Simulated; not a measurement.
# YCu3Ni: a trial structure relaxed, part 2 of 3

Where does YCu3Ni go from the start given, cubic perovskite type (Pm-3m, No. 221)?

DFT PBE, scalar-relativistic, plane waves, PAW.

## (3) A loose first relaxation

input.yaml

```yaml
crystal:
  lattice:
    - [4.1385449394, 0.0, 0.0]
    - [0.0, 4.1385449394, 0.0]
    - [0.0, 0.0, 4.1385449394]
  atoms:
    - { symbol: "Y", position: [0.0, 0.0, 0.0] }
    - { symbol: Cu, position: [0.0, 0.5, 0.5] }
    - { symbol: Cu, position: [0.5, 0.0, 0.5] }
    - { symbol: Cu, position: [0.5, 0.5, 0.0] }
    - { symbol: Ni, position: [0.5, 0.5, 0.5] }
basis:
  ecutwfc: 420
kpoints:
  mp_grid: { grid: [4, 4, 4] }
hamiltonian:
  xc: pbe
scf:
  occupations: { method: gaussian, width: 0.1 }
  lower_state_search: "off"
output:
  forces: true
  stress: true
  eigenvalues: true
relax:
  adjacent_minimum: "off"
  f_tol: 0.04
  max_steps: 70
  cell: { stress_tol: 0.4 }
```

On the command line:

```console
$ dft run input.yaml --threads 1 --pin off --max-ram 2560MiB --backend cpu --events-out ev --progress --plain --runs-dir out
```

Output:

```text
Warning: RAYON_NUM_THREADS=1 ignored (pool sized by the plan → 1); use --threads N
Engine: dft, aarch64-unknown-linux-gnu
Pseudopotentials: kind: paw
Pseudopotential: Y, paw, valence charge 11, recommended cutoff 420 eV (normal), Y.paw
Pseudopotential: Cu, paw, valence charge 19, recommended cutoff 420 eV (normal), Cu.paw
Pseudopotential: Ni, paw, valence charge 18, recommended cutoff 420 eV (normal), Ni.paw
Functional definition: PBE
  parameter kappa = 0.804
  parameter beta = 0.06672455060314922
  exchange = pbe_x(kappa = kappa, mu = beta*pi^2/3)
  correlation = pbe_c(beta = beta)
Crystal: 5 atoms, lattice volume = 70.883 Å³
Basis set: ecut = 420 eV, 1357 PW (Γ), exchange–correlation on 60×60×60 points (8 copies of the dense FFT grid, shifted against one another)
Bands: 52, of which v1, the nominal top of the filled ones, is band 43 counted from 1 (42 counted from 0)
Symmetry: 48 space group operations
Space group: Pm-3m (ITA 221), of the structure as read, at distance tolerance 4.1e-5 Å
k-points: 10 of 64
Non-local potential: Y, projectors of the file, l = 0: 3, l = 1: 2, l = 2: 2, l = 3: 1
Non-local potential: Cu, projectors of the file, l = 0: 3, l = 1: 2, l = 2: 3, l = 3: 1
Non-local potential: Ni, projectors of the file, l = 0: 3, l = 1: 2, l = 2: 3, l = 3: 1
PAW form: soft (Blöchl's): semilocal exchange-correlation on the pseudo side does not see the compensation charge
PAW one-centre angular grid: Y, 590 points (default); XC on 64 Gauss nodes
PAW one-centre angular grid: Cu, 590 points (default); XC on 64 Gauss nodes
PAW one-centre angular grid: Ni, 590 points (default); XC on 64 Gauss nodes
Initial density: superposition of atomic densities (neutral atoms: chi_scale 0, normalization atom), corrected by the library's trained network
Initial wavefunctions: pseudopotential atomic-orbital guess
Functional: x = pbe(κ = 0.804, μ = 0.2195149727645171), c = pbe(β = 0.06672455060314922)
SCF iter   1: F=—  HF=-29561.526828 eV  |F-HF|=—  |Δ(HF+E_count)|=         —  Δρ=1.24e-2  dr2=1.13e-1  ethr=1.77e-3  ⟨swp⟩=6.1  Hψ=1722  notcnv=0  defer=2
preconditioner: auto → Resta (q_TF=auto, 2.818 Å⁻¹)  ε∞=13.0  [insulator: Δε(μ)=0.268 eV  Ē_g=9.183 eV  σ=0.100 eV  W_gap=0.91  n_scr=26 (ndim 8)  ℏωp=31.8 eV  f_vac=0.000  D(μ)=1.01/eV (n_scr^D=6)  ε∞_Penn≈13.0]
SCF iter   2: F=—  HF=-29561.517529 eV  |F-HF|=—  |Δ(HF+E_count)|=   9.30e-3  Δρ=5.76e-3  dr2=2.95e-2  ethr=1.32e-4  ⟨swp⟩=1.0  Hψ=600  notcnv=0  defer=2
SCF iter   3: F=—  HF=-29561.513250 eV  |F-HF|=—  |Δ(HF+E_count)|=   4.28e-3  Δρ=1.99e-3  dr2=2.67e-3  ethr=3.43e-5  ⟨swp⟩=2.2  Hψ=704  notcnv=0  defer=2
SCF iter   4: F=—  HF=-29561.512799 eV  |F-HF|=—  |Δ(HF+E_count)|=   4.51e-4  Δρ=6.90e-4  dr2=2.18e-4  ethr=3.11e-6  ⟨swp⟩=2.0  Hψ=787  notcnv=0  defer=2
SCF iter   5: F=—  HF=-29561.512756 eV  |F-HF|=—  |Δ(HF+E_count)|=   4.30e-5  Δρ=2.97e-4  dr2=5.64e-5  ethr=2.54e-7  ⟨swp⟩=2.0  Hψ=840  notcnv=0  defer=2
SCF iter   6: F=—  HF=-29561.512804 eV  |F-HF|=—  |Δ(HF+E_count)|=   4.73e-5  Δρ=1.12e-4  dr2=8.02e-6  ethr=6.56e-8  ⟨swp⟩=2.0  Hψ=656  notcnv=0  defer=2
SCF iter   7: F=—  HF=-29561.512804 eV  |F-HF|=—  |Δ(HF+E_count)|=   2.67e-7  Δρ=2.02e-5  dr2=2.99e-7  ethr=9.33e-9  ⟨swp⟩=2.0  Hψ=569  notcnv=0  defer=2
SCF iter   8: F=—  HF=-29561.512804 eV  |F-HF|=—  |Δ(HF+E_count)|=   3.79e-8  Δρ=1.24e-5  dr2=1.35e-7  ethr=1.16e-10  ⟨swp⟩=9.1  Hψ=2143  notcnv=0
SCF iter   9: F=-29561.512804 eV  HF=-29561.512804 eV  |F-HF|=1.47e-9  |Δ(HF+E_count)|=   4.32e-9  Δρ=1.93e-6  dr2=2.80e-9  ethr=1.16e-10  ⟨swp⟩=4.2  Hψ=1771  notcnv=0
SCF 1 converged in 9 iterations: F = -29561.512804 eV  dr2 = 2.80e-9
relax step   1: F+E_penalty+E_count = -29561.51280396 eV  Δ(F+E_penalty+E_count) = +0.000e0 eV  max|allowed force component| = 8.088e-29 eV/Å  Δτ_max = 0.0000 Å  P = +32.983 GPa  Ω = 70.883 Å³  (9 SCF iters, dr2 threshold 1.00e-7 eV, accepted)
Crystal: 5 atoms, lattice volume = 81.763 Å³
Basis set: ecut = 420 eV, 1575 PW (Γ), exchange–correlation on 60×60×60 points (8 copies of the dense FFT grid, shifted against one another)
Initial density: handed on by an earlier stage of this run
Initial wavefunctions: those handed on with the density
iter 1 solved again at ethr=2.97e-3 eV; its pass at ethr=3.10e-3 eV (dr2=2.56e0 eV) is discarded
SCF iter   1: F=—  HF=-29563.188816 eV  |F-HF|=—  |Δ(HF+E_count)|=         —  Δρ=6.10e-2  dr2=2.56e0  ethr=2.97e-3  ⟨swp⟩=1.3  Hψ=2685  notcnv=0
preconditioner: auto → Resta (q_TF=auto, 2.751 Å⁻¹)  ε∞=12.6  [insulator: Δε(μ)=0.311 eV  Ē_g=8.713 eV  σ=0.100 eV  W_gap=0.89  n_scr=26 (ndim 8)  ℏωp=29.6 eV  f_vac=0.000  D(μ)=0.81/eV (n_scr^D=0)  ε∞_Penn≈12.6]
SCF iter   2: F=—  HF=-29562.873911 eV  |F-HF|=—  |Δ(HF+E_count)|=   3.15e-1  Δρ=1.12e-2  dr2=1.12e-1  ethr=2.97e-3  ⟨swp⟩=2.0  Hψ=783  notcnv=0
SCF iter   3: F=—  HF=-29562.821403 eV  |F-HF|=—  |Δ(HF+E_count)|=   5.25e-2  Δρ=8.24e-3  dr2=7.79e-2  ethr=1.30e-4  ⟨swp⟩=2.0  Hψ=1003  notcnv=0  defer=12
SCF iter   4: F=—  HF=-29562.809433 eV  |F-HF|=—  |Δ(HF+E_count)|=   1.20e-2  Δρ=2.75e-3  dr2=2.92e-3  ethr=9.06e-5  ⟨swp⟩=2.0  Hψ=664  notcnv=0  defer=12
SCF iter   5: F=—  HF=-29562.811955 eV  |F-HF|=—  |Δ(HF+E_count)|=   2.52e-3  Δρ=1.06e-3  dr2=6.50e-4  ethr=3.39e-6  ⟨swp⟩=2.0  Hψ=921  notcnv=0  defer=12
SCF iter   6: F=—  HF=-29562.811821 eV  |F-HF|=—  |Δ(HF+E_count)|=   1.34e-4  Δρ=3.10e-4  dr2=1.01e-4  ethr=7.56e-7  ⟨swp⟩=2.6  Hψ=724  notcnv=0  defer=12
SCF iter   7: F=—  HF=-29562.811781 eV  |F-HF|=—  |Δ(HF+E_count)|=   4.04e-5  Δρ=1.26e-4  dr2=1.11e-5  ethr=1.18e-7  ⟨swp⟩=2.0  Hψ=733  notcnv=0  defer=12
SCF iter   8: F=-29562.811780 eV  HF=-29562.811780 eV  |F-HF|=1.08e-7  |Δ(HF+E_count)|=   8.94e-7  Δρ=1.27e-5  dr2=1.46e-7  ethr=5.81e-10  ⟨swp⟩=8.6  Hψ=2490  notcnv=0
SCF 2 converged in 8 iterations: F = -29562.811780 eV  dr2 = 1.46e-7
relax step   2: F+E_penalty+E_count = -29562.81177997 eV  Δ(F+E_penalty+E_count) = -1.299e0 eV  max|allowed force component| = 1.910e-28 eV/Å  Δτ_max = 0.0000 Å  P = +8.210 GPa  Ω = 81.763 Å³  energy of the carried Pulay correction = -4.661e-3 eV  (8 SCF iters, dr2 threshold 5.00e-7 eV, accepted)
Crystal: 5 atoms, lattice volume = 86.138 Å³
Basis set: ecut = 420 eV, 1743 PW (Γ), exchange–correlation on 60×60×60 points (8 copies of the dense FFT grid, shifted against one another)
iter 1 solved again at ethr=4.01e-4 eV; its pass at ethr=3.10e-3 eV (dr2=3.45e-1 eV) is discarded
SCF iter   1: F=—  HF=-29562.994461 eV  |F-HF|=—  |Δ(HF+E_count)|=         —  Δρ=2.18e-2  dr2=3.45e-1  ethr=4.01e-4  ⟨swp⟩=1.2  Hψ=2206  notcnv=0
preconditioner: auto → Resta (q_TF=auto, 2.728 Å⁻¹)  ε∞=13.3  [insulator: Δε(μ)=0.333 eV  Ē_g=8.211 eV  σ=0.100 eV  W_gap=0.91  n_scr=26 (ndim 8)  ℏωp=28.9 eV  f_vac=0.000  D(μ)=0.90/eV (n_scr^D=0)  ε∞_Penn≈13.3]
SCF iter   2: F=—  HF=-29562.954537 eV  |F-HF|=—  |Δ(HF+E_count)|=   3.99e-2  Δρ=3.98e-3  dr2=1.88e-2  ethr=4.01e-4  ⟨swp⟩=2.0  Hψ=773  notcnv=0
SCF iter   3: F=—  HF=-29562.947126 eV  |F-HF|=—  |Δ(HF+E_count)|=   7.41e-3  Δρ=3.03e-3  dr2=1.06e-2  ethr=2.18e-5  ⟨swp⟩=2.0  Hψ=951  notcnv=0
SCF iter   4: F=—  HF=-29562.945356 eV  |F-HF|=—  |Δ(HF+E_count)|=   1.77e-3  Δρ=7.46e-4  dr2=3.64e-4  ethr=1.23e-5  ⟨swp⟩=2.0  Hψ=626  notcnv=0
SCF iter   5: F=—  HF=-29562.945583 eV  |F-HF|=—  |Δ(HF+E_count)|=   2.27e-4  Δρ=3.57e-4  dr2=7.46e-5  ethr=4.23e-7  ⟨swp⟩=2.0  Hψ=958  notcnv=0
SCF iter   6: F=—  HF=-29562.945572 eV  |F-HF|=—  |Δ(HF+E_count)|=   1.16e-5  Δρ=7.76e-5  dr2=7.43e-6  ethr=8.67e-8  ⟨swp⟩=2.0  Hψ=544  notcnv=0
SCF iter   7: F=—  HF=-29562.945571 eV  |F-HF|=—  |Δ(HF+E_count)|=   7.01e-7  Δρ=2.76e-5  dr2=6.10e-7  ethr=8.64e-9  ⟨swp⟩=2.0  Hψ=768  notcnv=0
SCF iter   8: F=-29562.945571 eV  HF=-29562.945571 eV  |F-HF|=8.53e-9  |Δ(HF+E_count)|=   3.85e-8  Δρ=4.85e-6  dr2=2.27e-8  ethr=5.81e-10  ⟨swp⟩=7.4  Hψ=2114  notcnv=0
SCF 3 converged in 8 iterations: F = -29562.945571 eV  dr2 = 2.27e-8
relax step   3: F+E_penalty+E_count = -29562.94557079 eV  Δ(F+E_penalty+E_count) = -1.338e-1 eV  max|allowed force component| = 3.166e-29 eV/Å  Δτ_max = 0.0000 Å  P = +1.953 GPa  Ω = 86.138 Å³  energy of the carried Pulay correction = -6.354e-3 eV  (8 SCF iters, dr2 threshold 5.00e-7 eV, accepted)
[... 11 lines left out ...]
relax step   4: F+E_penalty+E_count = -29562.95452981 eV  Δ(F+E_penalty+E_count) = -8.959e-3 eV  max|allowed force component| = 1.168e-29 eV/Å  Δτ_max = 0.0000 Å  P = +0.149 GPa  Ω = 87.601 Å³  energy of the carried Pulay correction = -6.899e-3 eV  (7 SCF iters, dr2 threshold 5.00e-7 eV, accepted)
[... 11 lines left out ...]
relax step   5: F+E_penalty+E_count = -29562.97592421 eV  Δ(F+E_penalty+E_count) = -2.139e-2 eV  max|allowed force component| = 4.696e-29 eV/Å  Δτ_max = 0.0000 Å  P = +0.762 GPa  Ω = 87.601 Å³  stress off target by 7.62e-1 GPa  SCF on the basis re-selected at this cell (its energy is not comparable with the rows above)  (7 SCF iters)
[... 11 lines left out ...]
relax step   6: F+E_penalty+E_count = -29562.97740747 eV  Δ(F+E_penalty+E_count) = -1.483e-3 eV  max|allowed force component| = 6.910e-29 eV/Å  Δτ_max = 0.0000 Å  P = +0.106 GPa  Ω = 88.231 Å³  energy of the carried Pulay correction = -2.137e-4 eV  (6 SCF iters, dr2 threshold 5.00e-7 eV, accepted)
iter 1 solved again at ethr=1.16e-7 eV; its pass at ethr=3.10e-3 eV (dr2=9.97e-5 eV) is discarded
SCF iter   1: F=—  HF=-29562.977058 eV  |F-HF|=—  |Δ(HF+E_count)|=         —  Δρ=3.66e-4  dr2=2.82e-6  ethr=1.16e-7  ⟨swp⟩=3.1  Hψ=3145  notcnv=0
preconditioner: auto → Resta (q_TF=auto, 2.717 Å⁻¹)  ε∞=13.8  [insulator: Δε(μ)=0.278 eV  Ē_g=7.968 eV  σ=0.100 eV  W_gap=0.93  n_scr=26 (ndim 8)  ℏωp=28.5 eV  f_vac=0.000  D(μ)=1.05/eV (n_scr^D=6)  ε∞_Penn≈13.8]
SCF iter   2: F=—  HF=-29562.977469 eV  |F-HF|=—  |Δ(HF+E_count)|=   4.10e-4  Δρ=1.86e-4  dr2=7.70e-7  ethr=3.28e-9  ⟨swp⟩=2.2  Hψ=693  notcnv=0
SCF iter   3: F=—  HF=-29562.977633 eV  |F-HF|=—  |Δ(HF+E_count)|=   1.64e-4  Δρ=5.74e-6  dr2=9.86e-9  ethr=8.95e-10  ⟨swp⟩=2.0  Hψ=733  notcnv=0
SCF iter   4: F=—  HF=-29562.977633 eV  |F-HF|=—  |Δ(HF+E_count)|=   8.18e-8  Δρ=2.15e-6  dr2=4.73e-9  ethr=1.15e-11  ⟨swp⟩=2.0  Hψ=891  notcnv=0
iter 5 did not close the SCF: its close was put off for the readings that it lacked (scf_convergence_deferred on its scf_iter line)
SCF iter   5: F=-29562.977633 eV  HF=-29562.977633 eV  |F-HF|=1.50e-9  |Δ(HF+E_count)|=  4.37e-11  Δρ=1.59e-6  dr2=1.84e-9  ethr=5.50e-12  ⟨swp⟩=2.0  Hψ=744  notcnv=0
SCF iter   6: F=-29562.977633 eV  HF=-29562.977633 eV  |F-HF|=5.46e-11  |Δ(HF+E_count)|=  1.20e-10  Δρ=5.66e-7  dr2=1.63e-10  ethr=2.14e-12  ⟨swp⟩=2.3  Hψ=1675  notcnv=0
SCF 7 converged in 6 iterations: F = -29562.977633 eV  dr2 = 1.63e-10
relax step   7: F+E_penalty+E_count = -29562.97763277 eV  Δ(F+E_penalty+E_count) = -2.253e-4 eV  max|allowed force component| = 6.768e-29 eV/Å  Δτ_max = 0.0000 Å  P = +0.097 GPa  Ω = 88.231 Å³  stress off target by 9.69e-2 GPa  SCF on the basis re-selected at this cell (its energy is not comparable with the rows above)  (6 SCF iters)
basis re-selected at this cell: Δ(F+E_penalty+E_count) = -2.253e-4 eV, ΔP = -0.009 GPa vs the last step (what re-selecting the basis moved, of the pressure what is left beyond the Pulay correction that the steps carried, after the strain that the cell walked since its last selection, with what the two solves' SCF thresholds leave and, on support functions, any second-order correction that the steps lacked; it is no measure of the basis error at this ecutwfc). This SCF's stress stands 9.69e-2 GPa from its target on what of the cell is left free (relax.cell.stress_tol is 4.00e-1 GPa) and its largest allowed force component is 6.77e-29 eV/Å (relax.f_tol is 4.00e-2 eV/Å): within both
SCF converged after 6 iterations
Free energy (F): -29562.977633 eV
Harris-Foulkes:  -29562.977633 eV  (|F-HF|=5.46e-11)
Internal energy: -29562.972361 eV  (E = F + TS)
E sigma→0 (E₀):  -29562.974997 eV
Entropy (-TS):   -0.005272 eV (-1.054 meV/atom)
Fermi energy:    12.049685 eV
--- Per-component energies (eV) ---
  E_band       = -1809.099839
  E_kinetic    = 1485.591892
  E_local      = -21181.263567  (includes V_loc(G=0)·N_el)
  E_nonlocal   = 1860.094217
  E_hartree    = 9310.737516
  E_xc         = -523.648026
  E_vxc        = -650.717170  (∫ρ·V_xc dr)
  E_paw        = -9449.088515  (= ΣΔE_a)
  E_vpaw       = -1944.280340  (= ΣTr[D̂ρ^β])
  E_aug_tail   = 0.001249  (compensation charges beyond the density's cutoff)
  E_ewald      = -11065.397125
  E_smearing   = -0.005272  (= −TS)
  E_closure    = 0.000000  (closes the sum)
  Σ components = -29562.977633   (vs F -29562.977633, Δ=0.00e0)
--- Forces (eV/Å), atoms counted from 1 ---
  atom   1  Y      0.00000000    -0.00000000     0.00000000
  atom   2  Cu     0.00000000     0.00000000    -0.00000000
  atom   3  Cu     0.00000000     0.00000000    -0.00000000
  atom   4  Cu     0.00000000     0.00000000     0.00000000
  atom   5  Ni    -0.00000000     0.00000000    -0.00000000
  max |Σ_I F_I| component: 8.23e-29 eV/Å
--- Stress (GPa, compression-positive) ---
        0.096913      -0.000000       0.000000
       -0.000000       0.096913      -0.000000
        0.000000      -0.000000       0.096913
  P = ⅓ Tr σ = 0.0969 GPa (0.969 kbar)
--- Band table (eV; the first three rows and the last of 10) ---
  k-point 0: bands = ["-100.1183", "-100.1178", "-100.1178", "-90.6176", "-57.5112", "-57.5112", "-57.5112", "-57.4901", "-57.4901", "-57.4901", "-57.4899", "-57.4899", "-57.4899", "-51.0332", "-51.0332", "-51.0332", "-31.4528", "-11.3606", "-11.3606", "-11.3606", "4.8416", "8.3283", "8.3283", "8.3583", "8.3583", "8.3583", "8.5477", "8.8549", "8.8549", "9.6550", "9.6550", "9.6550", "10.1817", "10.2166", "10.2166", "10.2166", "11.1439", "11.1439", "11.7485", "11.7485", "11.7485", "12.5349", "12.5349", "12.5349", "13.3888", "13.3888", "14.9136", "14.9136", "14.9136", "17.1786", "18.6346", "18.6346"]
  k-point 1: bands = ["-100.1183", "-100.1179", "-100.1178", "-90.6177", "-57.5111", "-57.5111", "-57.5096", "-57.4903", "-57.4901", "-57.4901", "-57.4900", "-57.4900", "-57.4899", "-51.0354", "-51.0332", "-51.0332", "-31.4522", "-11.3785", "-11.3597", "-11.3597", "5.3411", "8.2305", "8.3979", "8.4224", "8.5320", "8.5320", "8.8130", "8.9595", "9.0326", "9.5955", "9.7207", "9.7207", "9.8899", "9.8899", "10.0974", "10.2168", "10.2865", "11.2169", "11.3888", "11.5018", "11.5018", "11.7456", "12.5659", "12.5659", "13.0809", "14.1599", "14.8829", "15.3520", "15.3520", "16.9148", "17.7156", "19.0093"]
  k-point 2: bands = ["-100.1182", "-100.1179", "-100.1178", "-90.6177", "-57.5110", "-57.5110", "-57.5079", "-57.4906", "-57.4902", "-57.4902", "-57.4900", "-57.4900", "-57.4899", "-51.0377", "-51.0333", "-51.0333", "-31.4517", "-11.3963", "-11.3588", "-11.3588", "6.2704", "7.4570", "8.4451", "8.4946", "8.8442", "8.8442", "8.9936", "9.3295", "9.4146", "9.4146", "9.4556", "9.4692", "9.5277", "9.8035", "9.8035", "9.9364", "10.2169", "10.8065", "11.3434", "11.4256", "11.4256", "11.7429", "12.3377", "12.3377", "12.6539", "14.7489", "14.8521", "16.2718", "16.8514", "16.8514", "17.1354", "17.1354"]
  k-point 9: bands = ["-100.1179", "-100.1179", "-100.1179", "-90.6179", "-57.5118", "-57.5059", "-57.5059", "-57.4923", "-57.4923", "-57.4923", "-57.4881", "-57.4881", "-57.4881", "-51.0378", "-51.0378", "-51.0378", "-31.4497", "-11.3865", "-11.3865", "-11.3865", "8.0714", "8.0714", "8.0714", "8.9970", "9.5118", "9.5223", "9.5223", "9.5223", "9.5781", "9.5781", "9.5781", "9.8309", "9.8309", "9.9478", "9.9478", "9.9478", "10.1670", "10.1670", "10.1670", "10.4450", "10.4450", "11.2003", "11.2003", "11.2003", "13.1206", "13.1206", "13.1206", "15.2971", "15.2971", "16.2638", "17.1812", "17.1812"]
--- Relaxed structure (5 steps of the walk, 5 accepted, 2 SCFs on fresh bases) ---
  F+E_penalty+E_count = -29562.97763277 eV   max|allowed force component| = 6.768e-29 eV/Å   (the final SCF, on the basis selected at the relaxed cell)
  cell:  # Å, volume = 88.2308 Å³
    - [4.4518448677455655, 2.8567960841744e-33, -8.345696425678021e-34]
    - [2.343214765671137e-33, 4.451844867745565, 0.0]
    - [-3.209883240645393e-34, -1.2839532962581572e-34, 4.4518448677455655]
  atoms:
    - { symbol: Y, position: [5.894611025300555e-35, 6.641132487385887e-36, 4.071935247763207e-36] }
    - { symbol: Cu, position: [6.592657068284274e-36, 0.5, 0.49999999999999994] }
    - { symbol: Cu, position: [0.49999999999999994, -4.023459828148475e-36, 0.49999999999999994] }
    - { symbol: Cu, position: [0.49999999999999994, 0.5, -5.623148675511789e-36] }
    - { symbol: Ni, position: [0.49999999999999994, 0.5, 0.49999999999999994] }
```

Run time: 17 s. Hardware: 1 thread of Arm Neoverse V2, shared host; peak memory 0.39 GiB.

The steps of the relaxation:

| step | energy from step 1 (eV/cell) | largest force component (eV/Å) | pressure (GPa) | volume (Å³) |
| --- | --- | --- | --- | --- |
| 1 | 0.0000 | 0.0000 | 32.98 | 70.88 |
| 2 | -1.2990 | 0.0000 | 8.21 | 81.76 |
| 3 | -1.4328 | 0.0000 | 1.95 | 86.14 |
| 4 | -1.4417 | 0.0000 | 0.15 | 87.60 |
| 5 | -1.4631 | 0.0000 | 0.76 | 87.60 |
| 6 | -1.4646 | 0.0000 | 0.11 | 88.23 |
| 7 | -1.4648 | 0.0000 | 0.10 | 88.23 |

Step 1 is the start. Steps 5, 7 each repeat the geometry before them on a plane-wave basis chosen anew, so the energy can jump there without any move.

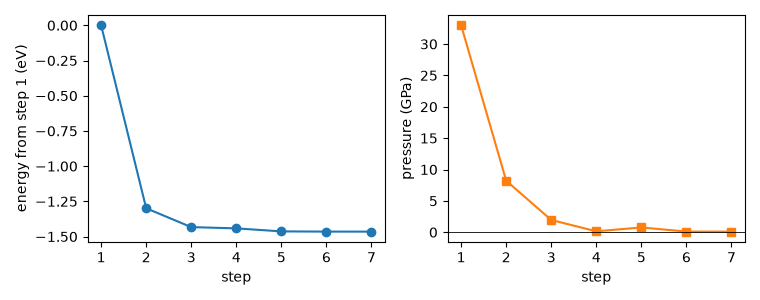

Energy and pressure along the relaxation.

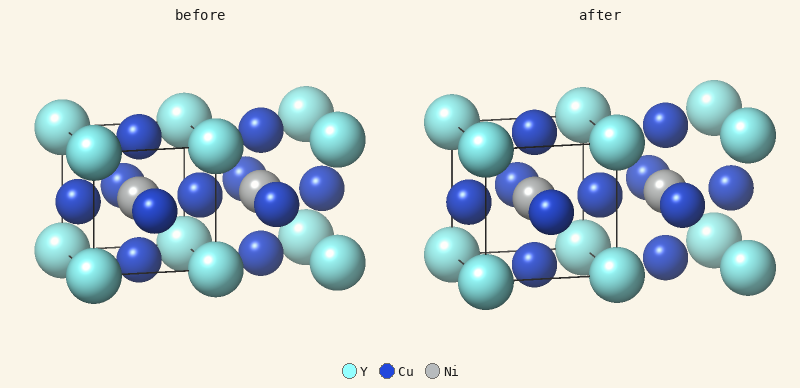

Before and after, at one scale.

|  | before | after | change |
| --- | --- | --- | --- |
| a (Å) | 4.139 | 4.452 | +7.6 % |
| b (Å) | 4.139 | 4.452 | +7.6 % |
| c (Å) | 4.139 | 4.452 | +7.6 % |
| volume (Å³/atom) | 14.18 | 17.65 | +24.5 % |
| shortest distance (Å) | 2.069 | 2.226 | +7.6 % |
| space group (0.01 Å) | Pm-3m | Pm-3m | same |

The run keeps the 48 symmetry operations of the start, so it could not have lowered the symmetry.

(Part 2 of 3 ends here.)
